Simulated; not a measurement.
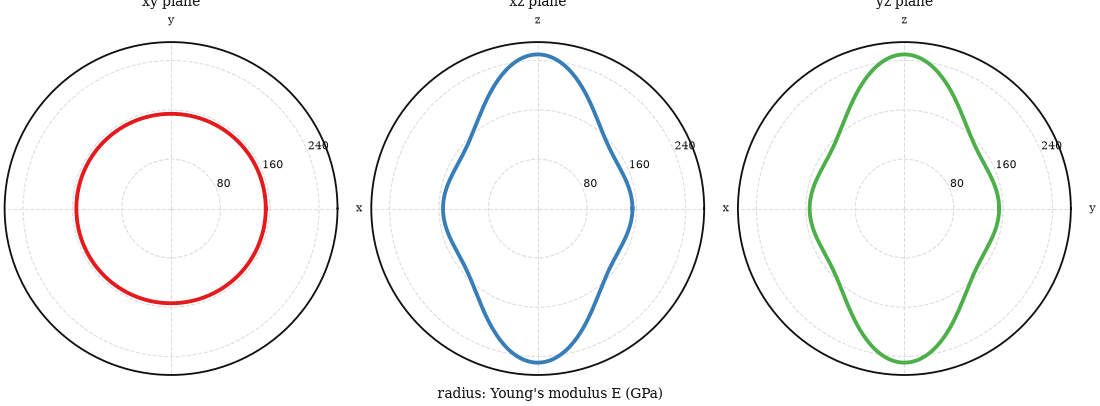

The figure shows the Young's modulus as a function of direction in the xy, xz and yz planes.

Computed with an electronic-structure code: elastic stress-strain coefficients at zero temperature from small strains of the given cell, Voigt order xx yy zz yz xz xy, Cartesian axes of the cell vectors; plane waves with PAW datasets, Γ-centred k mesh. Level: LDA, no spin polarisation.

For which of these solids was it computed?
A. AgClO₄, I-42m (No. 121), 12.6 Å³/atom, ions relaxed
B. AlCu₃, P6_3/mmc (No. 194), 11.5 Å³/atom, ions relaxed
C. BiClO, P4/nmm (No. 129), 17.7 Å³/atom, ions relaxed

Answer. B, AlCu₃: E along x, y, z: 154, 154, 250 GPa. The others give: BiClO, E along x, y, z: 98.6, 98.6, 50.3 GPa; AgClO₄, E along x, y, z: 9.25, 9.25, 41.5 GPa.

For AlCu₃, limits of the calculation: metal sensitive to the k mesh.

Run times: 3 timed runs behind this (LDA elastic-constant) took 5.8 to 23 min of wall time each, on 2 threads of Intel Xeon Platinum 8259CL (Skylake/Cascade Lake) or Intel Xeon at 2.5 GHz (Skylake/Cascade Lake). Shared hosts; development build.
